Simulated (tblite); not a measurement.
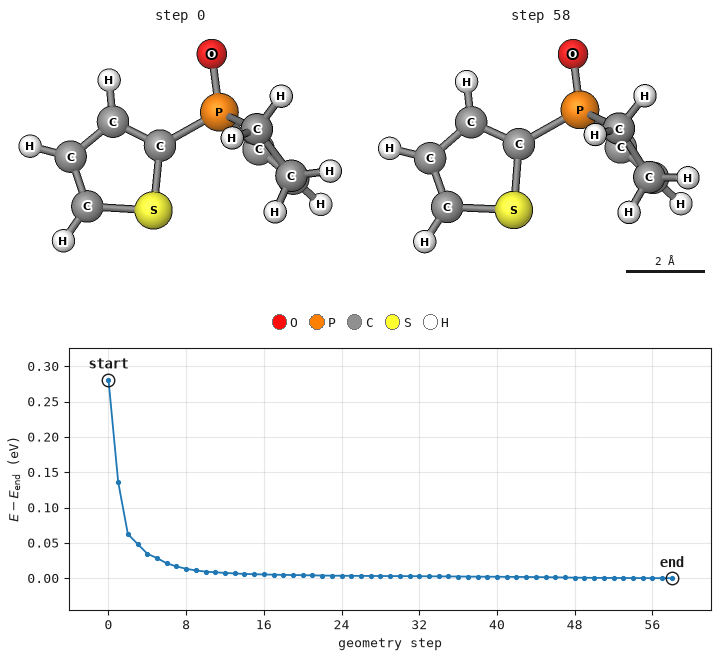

First and last geometry of a relaxation of C8H9OPS, with the history of the run. Style: ball-and-stick. Shown at a tilt.

Level of theory: GFN2-xTB geometry optimisation, gas phase (tblite 0.8.0). 

> What do the curves and the structures tell?

It converged. Over 58 geometry steps the energy falls by 0.281 eV. The atom that moves furthest after the best rigid fit is an H atom (0.18 Å). By element the largest moves are H 0.18 Å, O 0.12 Å, C 0.08 Å, P 0.08 Å, S 0.05 Å. Some distances before and after: C–P 1.739 → 1.813 Å, C–P 1.755 → 1.802 Å, O–P 1.511 → 1.465 Å, C–S 1.706 → 1.731 Å. Bond angles that change, for instance: O–P–C 111.2° → 117.5°, O–P–C 125.1° → 118.8°, P–C–H 108.3° → 105.3°. The run took 0.63 s on 1 thread of Arm Neoverse V1, with other jobs on the host.

```
step  E − E(0), eV
   0        0.0000
   1       -0.1450
   2       -0.2187
   3       -0.2326
   4       -0.2465
   5       -0.2527
   6       -0.2600
   7       -0.2645
   8       -0.2678
   9       -0.2701
  10       -0.2718
  13       -0.2744
  15       -0.2755
  18       -0.2764
  20       -0.2769
  23       -0.2775
  25       -0.2777
  28       -0.2780
  30       -0.2781
  33       -0.2784
  35       -0.2786
  38       -0.2789
  40       -0.2791
  43       -0.2794
  45       -0.2797
  48       -0.2803
  50       -0.2806
  53       -0.2809
  55       -0.2810
  58       -0.2811
```
